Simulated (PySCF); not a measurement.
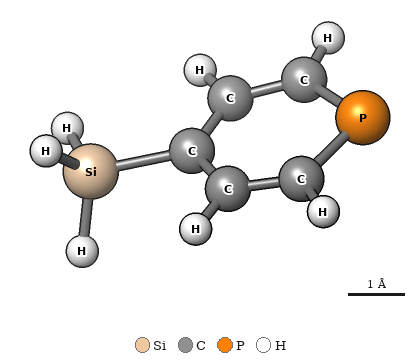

*The structure as given in the input (ball-and-stick view, seen at a tilt).*

## C5H7PSi: NMR shielding calculation

C5H7PSi, computed with GIAO LC-wPBE/pcSseg-1 NMR shielding, non-relativistic, IEF-PCM chloroform (PySCF 2.14.0).

The geometry comes from this level: GFN2-xTB. It belongs to a series of runs on one base structure; here: solvent chloroform; LC-wPBE/pcSseg-1. Figures and captions count atoms from 1; the log counts them from 0 in places.

**The program's output**
```
coarse grid: 13024 points
cycle   1  E = -825.0872507224  dE =  1.283e+00  |g| = 2.503e-01  |ddm| = 3.695e+00
cycle   2  E = -825.1131923158  dE = -2.594e-02  |g| = 7.045e-02  |ddm| = 5.519e-01
cycle   3  E = -825.1148923133  dE = -1.700e-03  |g| = 3.048e-02  |ddm| = 1.840e-01
cycle   4  E = -825.1151064386  dE = -2.141e-04  |g| = 6.060e-03  |ddm| = 6.409e-02
cycle   5  E = -825.1151222694  dE = -1.583e-05  |g| = 3.505e-03  |ddm| = 1.670e-02
cycle   6  E = -825.1151268391  dE = -4.570e-06  |g| = 9.511e-04  |ddm| = 6.597e-03
final grid: 117496 points
cycle   7  E = -825.1738560370  dE = -4.646e-05  |g| = 6.453e-03  |ddm| = 3.920e-02
cycle   8  E = -825.1738598136  dE = -3.777e-06  |g| = 4.405e-03  |ddm| = 8.172e-03
cycle   9  E = -825.1738634060  dE = -3.592e-06  |g| = 4.522e-04  |ddm| = 4.119e-03
cycle  10  E = -825.1738635733  dE = -1.672e-07  |g| = 2.777e-04  |ddm| = 9.757e-04
cycle  11  E = -825.1738636518  dE = -7.859e-08  |g| = 8.275e-05  |ddm| = 8.971e-04
cycle  12  E = -825.1738636635  dE = -1.170e-08  |g| = 3.745e-05  |ddm| = 4.445e-04
cycle  13  E = -825.1738636644  dE = -8.868e-10  |g| = 1.211e-05  |ddm| = 9.952e-05
```

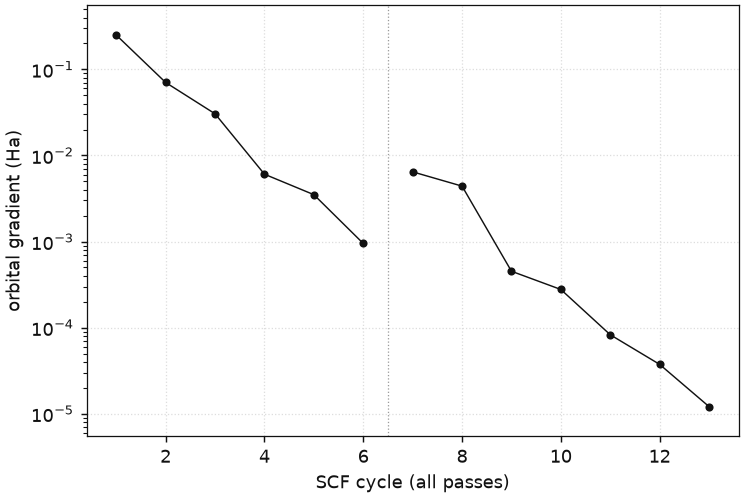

*Convergence of the self-consistent field: orbital gradient against the SCF cycle. The dotted line marks the change from a coarse to the final integration grid.*

The first 6 cycles use a coarse grid, the final grid takes over at cycle 7, and the field converges after 13 cycles in all.

```
converged SCF energy = -825.1738636644

GIAO shielding tensors (ppm)
atom      isotropic    diamagn.    paramagn.     s11        s22        s33       span
  0 Si     418.306     881.160    -462.854    367.975    421.009    465.935     97.960
  1 C       49.427     262.767    -213.340    -49.377     -2.590    200.249    249.626
  2 C       38.684     251.459    -212.774    -87.158     24.199    179.012    266.170
  3 C       18.850     262.504    -243.654   -161.522     26.601    191.471    352.993
  4 P       49.618     967.097    -917.479   -266.147   -122.765    537.765    803.912
  5 C       20.097     262.358    -242.261   -158.591     26.988    191.893    350.483
  6 C       38.741     252.884    -214.143    -87.490     20.239    183.474    270.964
  7 H       27.160      29.082      -1.922     23.712     25.630     32.139      8.427
  8 H       27.341      29.337      -1.997     23.230     26.567     32.225      8.995
  9 H       27.172      29.147      -1.975     23.536     25.858     32.121      8.584
 10 H       23.045      32.243      -9.197     18.235     22.435     28.466     10.231
 11 H       22.196      29.655      -7.459     19.171     20.340     27.077      7.906
 12 H       22.182      29.689      -7.506     19.291     20.219     27.037      7.747
 13 H       23.061      32.252      -9.192     18.152     22.280     28.750     10.598
```

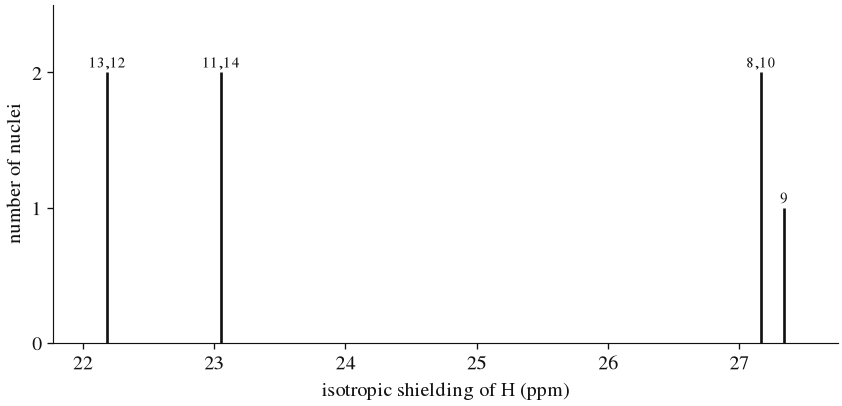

*Isotropic shieldings of the hydrogen nuclei in this fixed geometry, labelled by atom number; shielding grows to the right, so chemical shift grows to the left.*

The least shielded is H13 (22.2 ppm), the most shielded H9 (27.3 ppm).

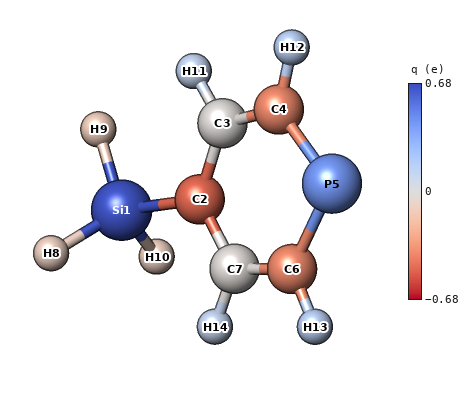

*Mulliken charges, as the colour of each atom (ball-and-stick view, seen at a tilt; atoms are numbered from 1 in the order of the input; Mulliken charges depend strongly on the basis).*

By element: Si +0.65, C −0.48 to −0.01, P +0.43 and H −0.12 to +0.15 e.

This output came from the following input.

**Input**
```
{"job": {"kind": "nmr", "xc": "LC-wPBE", "basis": "pcSseg-1", "solvent": "chloroform", "pop": true}, "charge": 0, "multiplicity": 1}
Si     2.230690    -0.174405     0.136315
C      0.353938    -0.016251     0.019701
C     -0.251766     1.236783    -0.040061
C     -1.609762     1.450540    -0.125463
P     -2.821422     0.210742    -0.173230
C     -1.800700    -1.190069    -0.088050
C     -0.426654    -1.171178    -0.006977
H      2.731605    -0.860146    -1.058201
H      2.808344     1.166857     0.230147
H      2.570092    -0.958717     1.326723
H      0.394223     2.106839    -0.017421
H     -1.966617     2.473250    -0.165929
H     -2.301980    -2.151071    -0.100250
H      0.089332    -2.123646     0.040530
```

The first line tells a small driver script what to run in PySCF; the rest is the geometry in Å.

Launched with:
```bash
OMP_NUM_THREADS=1 python <driver script> task.json out
```

**Results in brief**

| quantity | value |
| --- | --- |
| outcome | converged |
| total energy | −825.173864 hartree |
| HOMO | −9.56 eV |
| LUMO | 0.18 eV |
| dipole moment | 1.52 D |
| isotropic shielding, Si | 418.3 ppm |
| isotropic shielding, C | 18.9 to 49.4 ppm |
| isotropic shielding, P | 49.6 ppm |
| isotropic shielding, H | 22.2 to 27.3 ppm |
| hardware | 1 CPU thread, shared host |
| wall time | 27 s |
| peak memory | 0.83 GiB |

Settings chosen away from the usual ones: solvent chloroform; LC-wPBE/pcSseg-1.

Hardware: one thread of Arm Neoverse V1. The machine was shared with other jobs.
